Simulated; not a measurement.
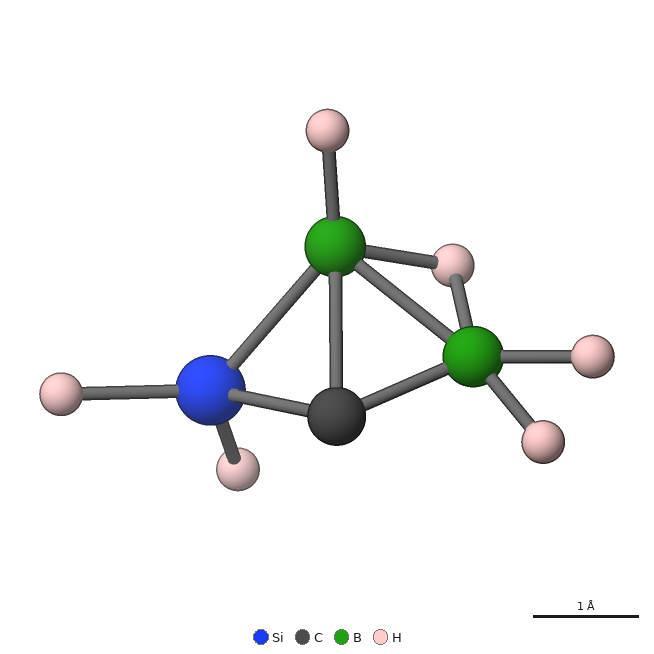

The picture shows the input geometry.

Input:

```yaml
crystal:
  periodic: [false, false, false]
  atoms:
    - {symbol: Si, position_ang: [-1.415889, 0.141874, -0.242473]}
    - {symbol: C, position_ang: [0.110811, -0.903376, -0.184564]}
    - {symbol: B, position_ang: [0.210408, 0.600305, 0.726135]}
    - {symbol: B, position_ang: [1.321720, -0.122145, -0.386198]}
    - {symbol: H, position_ang: [-1.772001, 0.713330, -1.559922]}
    - {symbol: H, position_ang: [-2.588565, -0.416501, 0.467661]}
    - {symbol: H, position_ang: [0.968020, 1.185300, -0.169847]}
    - {symbol: H, position_ang: [1.914351, -0.864220, -1.034745]}
    - {symbol: H, position_ang: [0.531666, 0.910602, 1.829635]}
    - {symbol: H, position_ang: [2.471344, -0.184831, -0.658824]}
basis:
  gaussian: {orbitals: def2-SVP}
hamiltonian: {xc: pbe, dispersion: d4}
relax: {f_tol: 0.03, max_steps: 250}
```

Command:

```sh
dft run in.yaml --threads 2 --pin off --events-out ev --progress --plain --max-ram 4352MiB
```

Output (its end):

```
mean field -10350.99051689 eV, -380.3918853423 hartree, gradient 1.5e-5 eV, S^2 0.000000; 1 other end points of the search recorded, 0 dependent functions left out
the calculation of the forces begins
reference -10350.99055345 eV, -380.3918866858 hartree; 18, 18 occupied and 72, 72 virtual orbitals, 1010 factors
Total energy: -10351.18903755 eV, -380.3991808421 hartree
Atom 0 at    -1.278009     0.064002    -0.280642 Å, force    -0.016261     0.006331     0.007058 eV/Å
Atom 1 at     0.437450    -0.517623    -0.769136 Å, force     0.014502     0.001721    -0.006462 eV/Å
Atom 2 at     0.397419     1.023893     0.100149 Å, force    -0.011138     0.014785    -0.013458 eV/Å
Atom 3 at     1.407340    -0.378578     0.327753 Å, force     0.006230    -0.005179     0.002760 eV/Å
Atom 4 at    -2.159994     0.469336    -1.421046 Å, force     0.004953    -0.000415    -0.001091 eV/Å
Atom 5 at    -1.985661    -0.786617     0.728034 Å, force     0.003215     0.000949    -0.000711 eV/Å
Atom 6 at     0.842633     2.137803    -0.071628 Å, force    -0.001525    -0.010266     0.003512 eV/Å
Atom 7 at     0.778721    -0.723001    -1.797322 Å, force    -0.005813    -0.008623    -0.014200 eV/Å
Atom 8 at     0.823594     0.496663     1.242534 Å, force     0.005208    -0.002359     0.018891 eV/Å
Atom 9 at     2.488374    -0.725539     0.728161 Å, force     0.000629     0.003056     0.003700 eV/Å
Dipole moment:     0.034574    -0.088541     0.008741 e Å
```

Time and hardware: the run behind this (10 atoms in its input) took 30 s of wall time on 2 threads of Intel Xeon Platinum 8223CL. The host was shared, so the time is rough. The program was a development build.
